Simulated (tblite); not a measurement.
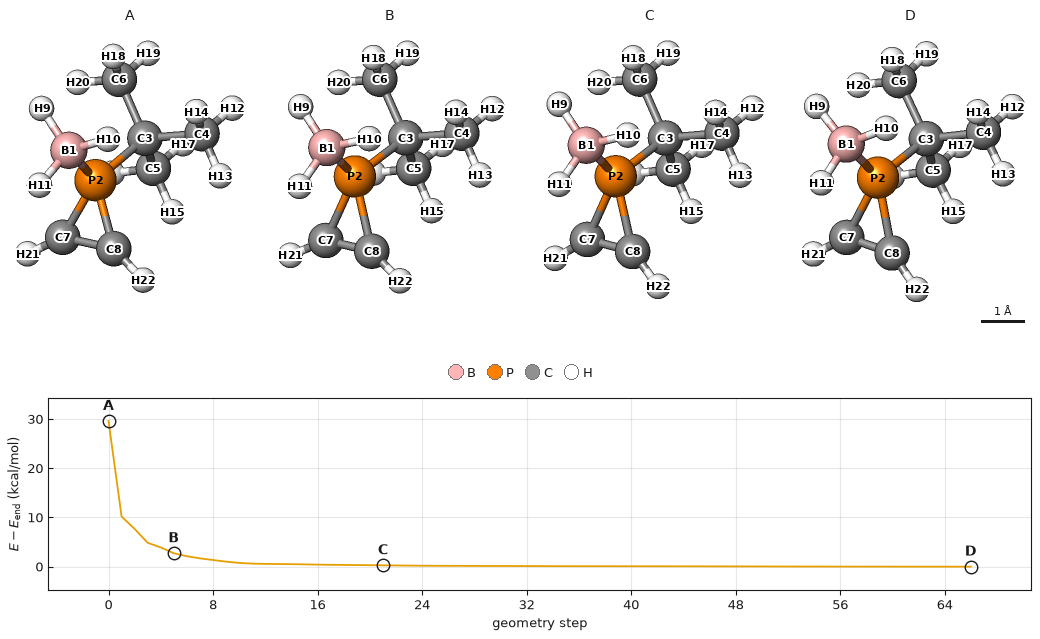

Frames of a relaxation of C6H14BP, marked on the history of the run. The picture is a ball-and-stick view, seen from a free direction.

Theory: GFN2-xTB geometry optimisation, gas phase (tblite 0.8.0). 

Question: What happens along the run?

Answer: The atom that moves furthest after the best rigid fit is an H atom (0.40 Å). Largest moves by element: H 0.40 Å, B 0.21 Å, C 0.20 Å, P 0.18 Å. Near-neighbour distances that change, for instance: C–C 1.464 → 1.321 Å, C–P 1.674 → 1.816 Å, B–P 1.896 → 1.949 Å, C–P 1.850 → 1.891 Å. Among the angles between lasting bonds that change: B–P–C 112.1° → 123.8°, C–P–C 119.5° → 108.0°, C–P–C 51.7° → 42.6°. After 66 geometry steps the energy has fallen by 29.6 kcal/mol. The run took 0.57 s on 1 thread of AMD EPYC 7R43 64-Core Processor, with other jobs on the host. From step 0 to 5: the B atom moves most (0.13 Å), energy −26.9 kcal/mol. From step 5 to 21: an H atom moves most (0.18 Å), energy −2.44 kcal/mol. From step 21 to 66: an H atom moves most (0.17 Å), energy −0.27 kcal/mol.

```json
{"step": "0", "E − E(0), kcal/mol": "0.00"}
{"step": "1", "E − E(0), kcal/mol": "-19.42"}
{"step": "2", "E − E(0), kcal/mol": "-21.93"}
{"step": "3", "E − E(0), kcal/mol": "-24.75"}
{"step": "4", "E − E(0), kcal/mol": "-25.70"}
{"step": "5", "E − E(0), kcal/mol": "-26.89"}
{"step": "6", "E − E(0), kcal/mol": "-27.48"}
{"step": "7", "E − E(0), kcal/mol": "-27.91"}
{"step": "8", "E − E(0), kcal/mol": "-28.25"}
{"step": "9", "E − E(0), kcal/mol": "-28.58"}
{"step": "10", "E − E(0), kcal/mol": "-28.83"}
{"step": "13", "E − E(0), kcal/mol": "-29.06"}
{"step": "16", "E − E(0), kcal/mol": "-29.18"}
{"step": "19", "E − E(0), kcal/mol": "-29.28"}
{"step": "22", "E − E(0), kcal/mol": "-29.36"}
{"step": "25", "E − E(0), kcal/mol": "-29.42"}
{"step": "28", "E − E(0), kcal/mol": "-29.45"}
{"step": "31", "E − E(0), kcal/mol": "-29.47"}
{"step": "34", "E − E(0), kcal/mol": "-29.50"}
{"step": "37", "E − E(0), kcal/mol": "-29.51"}
{"step": "39", "E − E(0), kcal/mol": "-29.51"}
{"step": "42", "E − E(0), kcal/mol": "-29.52"}
{"step": "45", "E − E(0), kcal/mol": "-29.54"}
{"step": "48", "E − E(0), kcal/mol": "-29.55"}
{"step": "51", "E − E(0), kcal/mol": "-29.57"}
{"step": "54", "E − E(0), kcal/mol": "-29.58"}
{"step": "57", "E − E(0), kcal/mol": "-29.59"}
{"step": "60", "E − E(0), kcal/mol": "-29.59"}
{"step": "63", "E − E(0), kcal/mol": "-29.60"}
{"step": "66", "E − E(0), kcal/mol": "-29.60"}
```
